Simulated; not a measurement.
# How the atoms sit in LaGaS₃

LaGaS₃ (space group Pm3̄m, No. 221), a = 4.678 Å. The picture shows the structure after relaxing cell and atoms with PBEsol.

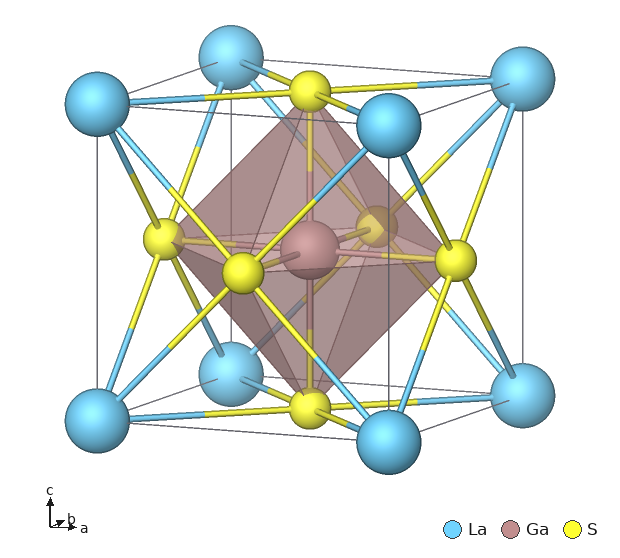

The Ga atoms sit inside the shaded polyhedra. The frame is the conventional cell.

Each La has twelve S neighbours, 3.31 Å away, at the corners of a regular cuboctahedron. Each Ga has six S neighbours, 2.34 Å away, at the corners of a regular octahedron. The LaS₁₂ cuboctahedra share faces and corners with one another. The GaS₆ octahedra share corners with one another. Each S is bound to two Ga and four La. The bonds link all atoms into one three-dimensional net.

With 1 formula unit in a cell of 102.4 Å³ the density is 4.94 g/cm³. This arrangement was built for the calculation; it isn't taken from a measured crystal.

Measured cost: 2.5 s on 8 threads of Arm Neoverse V1, shared host (cell relaxation, PBEsol, LaGaS3, 5 atoms, k-mesh 8×8×8, cutoff 420 eV).
